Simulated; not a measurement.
# triplet H3O+: levels of theory compared

Aim: a comparison of 3 runs (U-wB97X/6-31G, UBHLYP/6-31G, UPBE/6-31G) of triplet H3O+. 

The results are computed with an electronic-structure code.

**1. The molecule**

H3O+: 4 atoms, total charge +1, spin state triplet. SMILES of the parent species: `[OH3+]`. Geometry: relaxed at GFN2-xTB. That shape belongs to the parent species and isn't relaxed for this state.

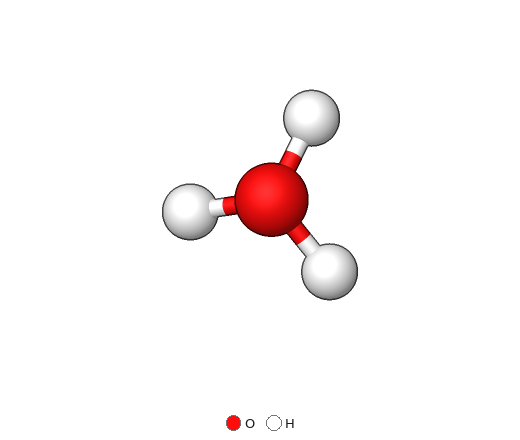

Viewed from a chosen angle; oxygen red, hydrogen white.

**2. A single-point energy at U-wB97X/6-31G (run 1)**

File input.yaml:

```yaml
crystal:
  periodic: [false, false, false]
  atoms:
    - {symbol: O, position_ang: [0.196050, -0.061020, -0.056900]}
    - {symbol: H, position_ang: [0.214230, 0.919440, 0.016470]}
    - {symbol: H, position_ang: [-0.413410, -0.366620, -0.765680]}
    - {symbol: H, position_ang: [0.003130, -0.491800, 0.806120]}
basis:
  gaussian:
    orbitals: 6-31G
total_charge: 1
magnetization:
  spin_polarized: true
  initial_magnetization: 2
hamiltonian:
  xc: {name: wB97X}
accuracy: high
```

The run is started by

```sh
$ dft run input.yaml --threads 1 --pin off --max-ram 2610MiB --events-out events.jsonl --progress --plain --runs-dir runs
```

Log:

```text
Warning: RAYON_NUM_THREADS=1 ignored (pool sized by the plan → 1); use --threads N
Functional definition: wB97X
  name "wB97X"
  parameter omega = 0.3/bohr
  parameter cx = 0.157706
  parameter cx1 = 0.726479
  parameter cx2 = 1.04760
  parameter cx3 = -5.70635
  parameter cx4 = 13.2794
  parameter css1 = -4.33879
  parameter css2 = 18.2308
  parameter css3 = -31.7430
  parameter css4 = 17.2901
  parameter cos1 = 2.37031
  parameter cos2 = -11.3995
  parameter cos3 = 6.58405
  parameter cos4 = -3.78132
  exchange = spin_sum(e_x_unif_sr(omega)*poly(b97_u_x, 1 - cx, cx1, cx2, cx3, cx4)) + cx*exact_x_sr(omega)
      + exact_x_lr(omega)
  correlation = spin_sum(e_c_pw_same_spin*poly(b97_u_same, 1, css1, css2, css3, css4))
      + integral(e_c_pw_opposite_spin*poly(b97_u_opposite, 1, cos1, cos2, cos3, cos4))
283 factors; integrals over basis functions are off by at most 2.8e-9 eV
126 factors; integrals over basis functions are off by at most 1.3e-9 eV
mean field evaluation 1: about -2071.4455 eV, gradient 2.9e1 eV
mean field evaluation 2: about -2072.8068 eV, gradient 2.2e1 eV
mean field evaluation 4: about -2074.4405 eV, gradient 6.1e-2 eV
mean field evaluation 8: about -2074.4326 eV, gradient 4.4e-4 eV
mean field evaluation 16: about -2074.4326 eV, gradient 6.0e-7 eV
mean field -2074.43256291 eV, -76.2339905861 hartree, gradient 3.9e-8 eV, S^2 2.000751; 0 other end points of the search recorded, 0 dependent functions left out
reference -2074.43256310 eV, -76.2339905930 hartree; 6, 4 occupied and 9, 11 virtual orbitals, 283 factors
Total energy: -2074.43256310 eV, -76.2339905930 hartree
```

Run time: 1.4 s. Hardware: 1 thread of AMD EPYC 9R45 (Zen 5), shared host; peak memory 0.26 GiB.

**3. The energy at UBHLYP/6-31G (run 2)**

Changes to input.yaml since step 2:

```diff
@@ -15,3 +15,3 @@
 hamiltonian:
-  xc: {name: wB97X}
+  xc: {name: BHLYP}
 accuracy: high
```

The run is started by

```sh
$ dft run input.yaml --threads 1 --pin off --max-ram 2610MiB --events-out events.jsonl --progress --plain --runs-dir runs
```

Log:

```text
Warning: RAYON_NUM_THREADS=1 ignored (pool sized by the plan → 1); use --threads N
Functional definition: BHLYP
  name "BHLYP"
  parameter a = 0.5
  exchange = (1 - a)*b88_x + a*exact_x
  correlation = lyp_c
283 factors; integrals over basis functions are off by at most 2.8e-9 eV
mean field evaluation 1: about -2071.4633 eV, gradient 2.8e1 eV
mean field evaluation 2: about -2072.5533 eV, gradient 2.3e1 eV
mean field evaluation 4: about -2074.3188 eV, gradient 4.0e-1 eV
mean field evaluation 8: about -2074.3186 eV, gradient 3.4e-3 eV
mean field evaluation 16: about -2074.3186 eV, gradient 1.9e-6 eV
mean field -2074.31855165 eV, -76.2298007495 hartree, gradient 4.1e-8 eV, S^2 2.000653; 0 other end points of the search recorded, 0 dependent functions left out
reference -2074.31856867 eV, -76.2298013751 hartree; 6, 4 occupied and 9, 11 virtual orbitals, 283 factors
Total energy: -2074.31856867 eV, -76.2298013751 hartree
```

Run time: 0.3 s. Hardware: 1 thread of AMD EPYC 9R45 (Zen 5), shared host.

**4. A single-point energy at UPBE/6-31G (run 3)**

File molecule.yaml:

```yaml
crystal:
  periodic: [false, false, false]
  atoms:
    - {symbol: O, position_ang: [0.196050, -0.061020, -0.056900]}
    - {symbol: H, position_ang: [0.214230, 0.919440, 0.016470]}
    - {symbol: H, position_ang: [-0.413410, -0.366620, -0.765680]}
    - {symbol: H, position_ang: [0.003130, -0.491800, 0.806120]}
basis:
  gaussian:
    orbitals: 6-31G
total_charge: 1
magnetization:
  spin_polarized: true
  initial_magnetization: 2
hamiltonian:
  xc: pbe
accuracy: high
```

The run is started by

```sh
$ dft run molecule.yaml --threads 1 --pin off --max-ram 2610MiB --events-out events.jsonl --progress --plain --runs-dir runs
```

Log:

```text
Warning: RAYON_NUM_THREADS=1 ignored (pool sized by the plan → 1); use --threads N
Functional definition: PBE
  name "PBE"
  parameter kappa = 0.804
  parameter beta = 0.06672455060314922
  exchange = pbe_x(kappa = kappa, mu = beta*pi^2/3)
  correlation = pbe_c(beta = beta)
283 factors; integrals over basis functions are off by at most 2.8e-9 eV
mean field evaluation 1: about -2066.9580 eV, gradient 4.2e1 eV
mean field evaluation 2: about -2061.4671 eV, gradient 5.7e1 eV
mean field evaluation 4: about -2073.2664 eV, gradient 1.9e-1 eV
mean field evaluation 8: about -2073.2551 eV, gradient 2.9e-3 eV
mean field evaluation 16: about -2073.2551 eV, gradient 3.0e-7 eV
mean field -2073.25508118 eV, -76.1907189306 hartree, gradient 3.0e-8 eV, S^2 2.000220; 0 other end points of the search recorded, 0 dependent functions left out
reference -2073.25508338 eV, -76.1907190115 hartree; 6, 4 occupied and 9, 11 virtual orbitals, 283 factors
Total energy: -2073.25508338 eV, -76.1907190115 hartree
```

It took 0.3 s on 1 thread of AMD EPYC 9R45 (Zen 5), shared host.

**5. All runs side by side**

```tsv
run	level	energy (Eh)	⟨S²⟩	wall time
1	U-wB97X/6-31G	-76.233991	2.001	1.4 s
2	UBHLYP/6-31G	-76.229801	2.001	0.3 s
3	UPBE/6-31G	-76.190719	2.000	0.3 s
```

**6. What came out**

```
           quantity         value
run 3: total energy  -76.19072 Eh
        run 3: ⟨S²⟩         2.000
```

In words: Totals of different functionals can't be ranked against each other. All runs together took 2 s, the longest 1.4 s.
